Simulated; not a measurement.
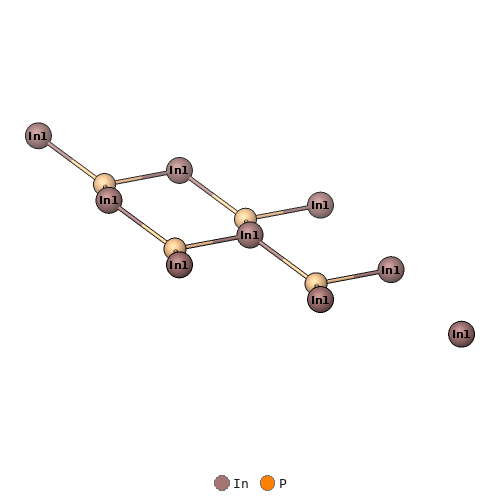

The system is N on a two-dimensional sheet of InP of the honeycomb type (2 atoms of substrate and one adsorbate in a 1 × 1 cell); the picture shows it without the atoms that are moved over the map. 
- N is moved over the surface cell; relaxed at each place: the height of the adsorbate's atoms; substrate rigid; the origin of the map has the adsorbate above In1.
- Places are given modulo a cell vector. The map is drawn in real space over the plane of the surface.
- The scan uses a 9 × 9 grid; 15 points were computed and 52 follow by symmetry. At 14 points there is no value.
- Energies: eV, counted from the lowest grid point.
- Energies and slopes of some neighbouring points disagree (a jump in structure or state, or too coarse a mesh). The relaxed height changes by up to 1.0 Å between neighbouring points. The magnetic moment jumps between some neighbouring points. With one adsorbate in each 1 × 1 cell, its nearest image is 4.2 Å away, so neighbouring adsorbates interact.
- The calculation used DFT PBE+D3(BJ), scalar-relativistic, plane waves, PAW. Settings: cutoff 420 eV, k-mesh 9×9×1, gaussian smearing 0.05 eV, spin-polarised.

Range: position of N3 along the first surface vector from 0.000 to 0.889; position of N3 along the second surface vector from 0.000 to 0.889.

Q: Predict the map.

A: The lowest grid point is at (1/9, 5/9) of the cell vectors [nearest 1 P at 1.66 Å]. The same energy is found at (4/9, 5/9) of the cell vectors [nearest 1 P at 1.66 Å]; (4/9, 8/9) of the cell vectors [nearest 1 P at 1.66 Å]. The highest grid point, (3/9, 1/9) of the cell vectors [nearest 1 In at 2.11 Å], lies 2.24 eV above the lowest. At the lowest point the adsorbate has 1 P at 1.66 Å as nearest neighbours, at the highest 1 In at 2.11 Å. Its relaxed height above the top atom is 0.95 Å at the lowest and 1.71 Å at the highest point.

| second ↓, first → | 0/9 | 1/9 | 2/9 | 3/9 | 4/9 | 5/9 | 6/9 | 7/9 | 8/9 |
| --- | --- | --- | --- | --- | --- | --- | --- | --- | --- |
| 8/9 | 2.20 | 2.24 | 1.56 | – | 0.00 | – | 1.56 | 2.24 | 2.20 |
| 7/9 | 2.24 | 1.56 | 0.28 | 0.17 | 0.17 | 0.28 | 1.56 | 2.24 | 2.22 |
| 6/9 | 1.56 | – | 0.17 | – | 0.17 | – | 1.56 | 2.24 | 2.24 |
| 5/9 | 0.22 | 0.00 | 0.17 | 0.17 | 0.00 | 0.22 | – | 2.18 | – |
| 4/9 | 0.22 | – | 0.28 | – | 0.22 | 0.67 | 1.53 | 1.53 | 0.67 |
| 3/9 | 1.56 | 1.56 | 1.56 | 1.56 | – | 1.53 | – | 1.53 | – |
| 2/9 | 2.24 | 2.24 | 2.24 | 2.24 | 2.18 | 1.53 | 1.53 | 2.18 | 2.24 |
| 1/9 | 2.20 | 2.20 | 2.22 | 2.24 | – | 0.67 | – | 2.24 | 2.22 |
| 0/9 | 2.18 | 2.20 | 2.24 | 1.56 | 0.22 | 0.22 | 1.56 | 2.24 | 2.20 |

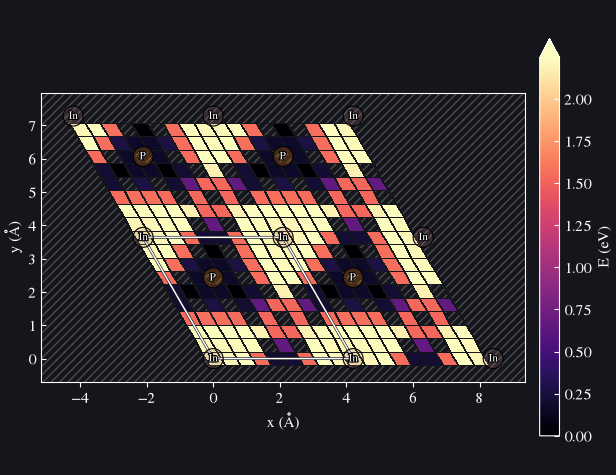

In the figure: one coloured cell a grid point, labelled circles for the atoms of the top layer, the outline of one cell of the 2 × 2 shown, one colour for all values above the top of the scale, hatched blanks where no value was computed.

The whole map (15 points run) took 38 min on 1 thread of Arm Neoverse V2, on a shared host.

PAW datasets: the set soft_1.
